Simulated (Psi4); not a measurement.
## Single-point calculation of AlSiH4Cl

The run: single-point calculation of AlSiH4Cl. Method and program: r2SCAN/def2-SVP, RKS, dispersion D4 (Psi4 1.11).

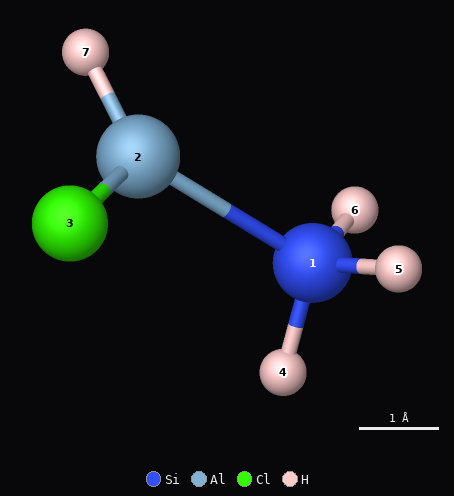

The structure as given in the input (ball-and-stick view, seen at a tilt; atoms are numbered from 1 in the order of the input). Sticks mark near contacts. Bond lengths as drawn: Al–Cl 2.10 Å, Al–H 1.58 Å, Al–Si 2.81 Å and H–Si 1.49 Å.

### Key numbers

- outcome: converged
- total energy: −994.166784 hartree
- dispersion energy: −0.001204 hartree
- basis functions: 74
- HOMO: −6.62 eV
- LUMO: −2.41 eV
- dipole moment: 1.01 D
- hardware: 1 thread of Intel Xeon @ 2.50GHz (Skylake/Cascade Lake), 160 GiB of memory available, shared host
- wall time: 12 s
- peak memory: 0.82 GiB

### The input (calc.inp)
```
memory 1600 mb

molecule {
  0 1
  Si
  Al 1 2.813
  Cl 2 2.1043 1 116.23486
  H 1 1.489843 2 110.21099 3 59.01049
  H 1 1.489859 4 107.81334 2 120.29884
  H 1 1.489352 4 108.15632 5 116.71558
  H 2 1.580664 3 116.26652 1 -179.98708
  symmetry c1
}


e, wfn = energy('r2scan-d4/def2-SVP', return_wfn=True)
print_variables()
```

Run as:
```bash
psi4 -i calc.inp -o calc.out -n 1
```

### Output
```
Psi4 1.11 release

   => Loading Basis Set <=

    Name: DEF2-SVP
    Role: ORBITAL
    Keyword: BASIS

   => R2SCAN-D4(BJ,EEQ)ATM: Empirical Dispersion <=

        a1 =       0.515592
        a2 =       5.773429
       alp =      16.000000
        s6 =       1.000000
        s8 =       0.601875
        s9 =       1.000000
        ga =       3.000000
        gc =       2.000000
        wf =       6.000000

         ---------------------------------------------------------
                                   SCF
                              RKS Reference
                        1 Threads,   1525 MiB Core
         ---------------------------------------------------------

  ==> Geometry <==

    Molecular point group: c1
    Full point group: C1

    Geometry (in Angstrom), charge = 0, multiplicity = 1:

       Center              X                  Y                   Z               Mass
    ------------   -----------------  -----------------  -----------------  -----------------
         SI          -0.000013721132     0.689502552924    -2.224336816949    27.976926534650
         AL          -0.000013721132     0.689502552924     0.588663183051    26.981538530000
         CL          -0.000013721132    -1.198032624149     1.518872538688    34.968852682000
         H           -1.198558476510    -0.030357164356    -2.739045104665     1.007825032230
         H            1.209151287528    -0.012857769527    -2.738428053170     1.007825032230
         H           -0.009674396325     2.068432789498    -2.787033408303     1.007825032230
         H            0.000305909571     1.943550777156     1.550880221993     1.007825032230

  Running in c1 symmetry.

  Rotational constants: A =      0.39812  B =      0.05587  C =      0.04984 [cm^-1]
  Rotational constants: A =  11935.40095  B =   1674.81675  C =   1494.09044 [MHz]
  Nuclear repulsion =  156.144137515032185

  Charge       = 0
  Multiplicity = 1
  Electrons    = 48
  Nalpha       = 24
  Nbeta        = 24

  ==> Algorithm <==

  SCF Algorithm Type is DF.
  DIIS enabled.
  MOM disabled.
  Fractional occupation disabled.
  Guess Type is SAD.
  Energy threshold   = 1.00e-06
  Density threshold  = 1.00e-06
  Integral threshold = 1.00e-12

  ==> Primary Basis <==

  Basis Set: DEF2-SVP
    Blend: DEF2-SVP
    Number of shells: 36
    Number of basis functions: 74
    Number of Cartesian functions: 77
    Spherical Harmonics?: true
    Max angular momentum: 2

  ==> DFT Potential <==

   => LibXC <=

    Version 7.1.2

   => Composite Functional: R2SCAN-D4BJEEQATM <=

    r2SCAN Meta-GGA XC Functional  (0.1021/acs.jpclett.0c02405)

    Deriv               =              1
    GGA                 =           TRUE
    Meta                =           TRUE

    Exchange Hybrid     =          FALSE
    MP2 Hybrid          =          FALSE

   => Exchange Functionals <=

    1.0000   XC_MGGA_X_R2SCAN

   => Correlation Functionals <=

    1.0000   XC_MGGA_C_R2SCAN

   => LibXC Density Thresholds  <==

    XC_MGGA_C_R2SCAN:  1.00E-15
    XC_MGGA_X_R2SCAN:  1.00E-11

   => Molecular Quadrature <=

    Radial Scheme          =       TREUTLER
    Pruning Scheme         =           NONE
    Nuclear Scheme         =       TREUTLER

    Blocking Scheme        =         OCTREE
    BS radius alpha        =              1
    Pruning alpha          =              1
    Radial Points          =             75
    Spherical Points       =            302
    Total Points           =         151882
    Total Blocks           =           1239
    Max Points             =            256
    Max Functions          =             71
    Weights Tolerance      =       1.00E-15

   => Loading Basis Set <=

    Name: (DEF2-SVP AUX)
    Role: JKFIT
    Keyword: DF_BASIS_SCF

  ==> Integral Setup <==

  DFHelper Memory: AOs need 0.020 GiB; user supplied 0.547 GiB.
  SCF_SUBTYPE=INCORE selected. In-core MEM_DF algorithm will be used.
  Using in-core AOs.

  ==> MemDFJK: Density-Fitted J/K Matrices <==

    J tasked:                   Yes
    K tasked:                    No
    wK tasked:                   No
    Memory [MiB]:               559
    Algorithm:                 Core
    Schwarz Cutoff:           1E-12
    Mask sparsity (%):       6.7568
    Fitting Condition:        1E-10

   => Auxiliary Basis Set <=

  Basis Set: (DEF2-SVP AUX)
    Blend: DEF2-UNIVERSAL-JKFIT
    Number of shells: 138
    Number of basis functions: 456
    Number of Cartesian functions: 545
    Spherical Harmonics?: true
    Max angular momentum: 4

  Cached 100.0% of DFT collocation blocks in 0.571 [GiB].

  Minimum eigenvalue in the overlap matrix is 1.0783811974E-02.
  Reciprocal condition number of the overlap matrix is 2.6026553532E-03.
    Using symmetric orthogonalization.

  ==> Pre-Iterations <==

  SCF Guess: Superposition of Atomic Densities via on-the-fly atomic UHF (no occupation information).

   -------------------------
    Irrep   Nso     Nmo
   -------------------------
     A         74      74
   -------------------------
    Total      74      74
   -------------------------

  ==> Iterations <==

                           Total Energy        Delta E     RMS |[F,P]|

   @DF-RKS iter SAD:  -993.63397409883021   -9.93634e+02   0.00000e+00
   @DF-RKS iter   1:  -994.10213124430800   -4.68157e-01   4.02525e-03 ADIIS/DIIS
   @DF-RKS iter   2:  -994.12454014575781   -2.24089e-02   3.24908e-03 ADIIS/DIIS
   @DF-RKS iter   3:  -994.16428261532451   -3.97425e-02   7.01668e-04 ADIIS/DIIS
   @DF-RKS iter   4:  -994.16670459937484   -2.42198e-03   1.47624e-04 ADIIS/DIIS
   @DF-RKS iter   5:  -994.16677908651184   -7.44871e-05   3.15920e-05 DIIS
   @DF-RKS iter   6:  -994.16678370310899   -4.61660e-06   1.04015e-05 DIIS
   @DF-RKS iter   7:  -994.16678416027605   -4.57167e-07   1.50667e-06 DIIS
   @DF-RKS iter   8:  -994.16678417036007   -1.00840e-08   3.21925e-07 DIIS
  Energy and wave function converged.

  ==> Post-Iterations <==

   Electrons on quadrature grid:
      Ntotal   =   48.0000109931 ; deviation = 1.099e-05

    Orbital Energies [Eh]
    ---------------------

    Doubly Occupied:

       1A   -101.162855     2A    -65.821019     3A    -55.803851
       4A     -9.363400     5A     -7.109940     6A     -7.106504
       7A     -7.105310     8A     -5.212199     9A     -4.116064
      10A     -3.557013    11A     -3.556292    12A     -3.556258
      13A     -2.661205    14A     -2.654909    15A     -2.651592
      16A     -0.773764    17A     -0.499564    18A     -0.402130
      19A     -0.332439    20A     -0.325449    21A     -0.322525
      22A     -0.312360    23A     -0.307782    24A     -0.243134

    Virtual:

      25A     -0.088412    26A     -0.045430    27A     -0.012459
      28A      0.039581    29A      0.049183    30A      0.062895
      31A      0.108437    32A      0.120395    33A      0.228245
      34A      0.267088    35A      0.285670    36A      0.288061
      37A      0.319366    38A      0.332141    39A      0.352388
      40A      0.370073    41A      0.415759    42A      0.432963
      43A      0.460733    44A      0.471526    45A      0.472801
      46A      0.489925    47A      0.562073    48A      0.570103
      49A      0.599473    50A      0.649825    51A      0.720872
      52A      0.754096    53A      0.762051    54A      0.780901
      55A      0.806243    56A      0.864990    57A      0.892986
      58A      0.900153    59A      0.923834    60A      0.969679
      61A      1.034760    62A      1.329101    63A      1.366478
      64A      1.476864    65A      1.483503    66A      1.531535
      67A      1.578966    68A      1.667567    69A      1.731101
      70A      1.736312    71A      1.997736    72A      2.054767
      73A      2.211876    74A      2.214402

    Final Occupation by Irrep:
              A
    DOCC [    24 ]
    NA   [    24 ]
    NB   [    24 ]

  @DF-RKS Final Energy:  -994.16678417036007

   => Energetics <=

    Nuclear Repulsion Energy =            156.1441375150321846
    One-Electron Energy =               -1686.7211088195490447
    Two-Electron Energy =                 605.5800144973718488
    DFT Exchange-Correlation Energy =     -69.1686230062326217
    Empirical Dispersion Energy =          -0.0012043569823793
    VV10 Nonlocal Energy =                  0.0000000000000000
    Total Energy =                       -994.1667841703600743

Computation Completed

Properties will be evaluated at   0.000000,   0.000000,   0.000000 [a0]

Properties computed using the SCF density matrix

 Multipole Moments:

 ------------------------------------------------------------------------------------
     Multipole            Electronic (a.u.)      Nuclear  (a.u.)        Total (a.u.)
 ------------------------------------------------------------------------------------

 L = 1.  Multiply by 2.5417464519 to convert [e a0] to [Debye]
 Dipole X            :         -0.0013016            0.0011728           -0.0001288
 Dipole Y            :         -3.7991435            4.1928921            0.3937486
 Dipole Z            :          8.2379712           -8.2786771           -0.0407059
 Magnitude           :                                                    0.3958471

 ------------------------------------------------------------------------------------

	total time  =         11 seconds =       0.18 minutes

  Variable Map:
  ----------------------------------------------------------------------------
  "CURRENT ENERGY"                                    =>    -994.166784170360
  "CURRENT REFERENCE ENERGY"                          =>    -994.166784170360
  "DD SOLVATION ENERGY"                               =>       0.000000000000
  "DFT FUNCTIONAL TOTAL ENERGY"                       =>    -994.165579813378
  "DFT TOTAL ENERGY"                                  =>    -994.166784170360
  "DFT VV10 ENERGY"                                   =>       0.000000000000
  "DFT XC ENERGY"                                     =>     -69.168623006233
  "DISPERSION CORRECTION ENERGY"                      =>      -0.001204356982
  "GRID ELECTRONS ALPHA"                              =>      24.000005496544
  "GRID ELECTRONS BETA"                               =>      24.000005496544
  "GRID ELECTRONS TOTAL"                              =>      48.000010993087
  "NUCLEAR REPULSION ENERGY"                          =>     156.144137515032
  "ONE-ELECTRON ENERGY"                               =>   -1686.721108819549
  "PCM POLARIZATION ENERGY"                           =>       0.000000000000
  "PE ENERGY"                                         =>       0.000000000000
  "R2SCAN-D4(BJ,EEQ)ATM DISPERSION CORRECTION ENERGY" =>      -0.001204356982
  "SCF ITERATION ENERGY"                              =>    -994.166784170360
  "SCF ITERATIONS"                                    =>       8.000000000000
  "SCF TOTAL ENERGY"                                  =>    -994.166784170360
  "TWO-ELECTRON ENERGY"                               =>     605.580014497372
  "XC GRID RADIAL POINTS"                             =>      75.000000000000
  "XC GRID SPHERICAL POINTS"                          =>     302.000000000000
  "XC GRID TOTAL POINTS"                              =>  151882.000000000000

  Array Variable Map:
  ----------------------------------------------------------------------------
  "CURRENT DIPOLE"                                    =>      -0.000128807323 ... -0.040705907525 1 by 3
  "SCF DIPOLE"                                        =>      -0.000128807323 ... -0.040705907525 1 by 3
  "SCF TOTAL ENERGIES"                                =>    -993.633974098830 ... -994.166784170360 1 by 9

    Psi4 run time: 0:00:10.42
```

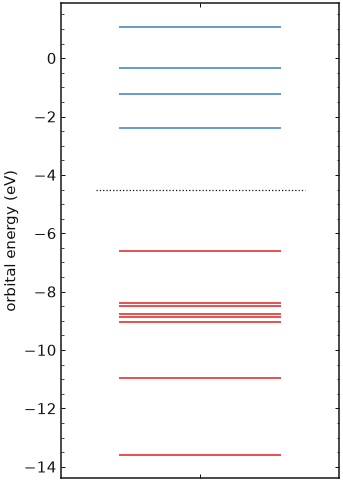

Orbital energies near the frontier; the dotted line parts filled from empty levels, and levels within 0.02 eV of each other stand side by side. Highest filled −6.62 eV, lowest empty −2.41 eV, 4.21 eV apart.
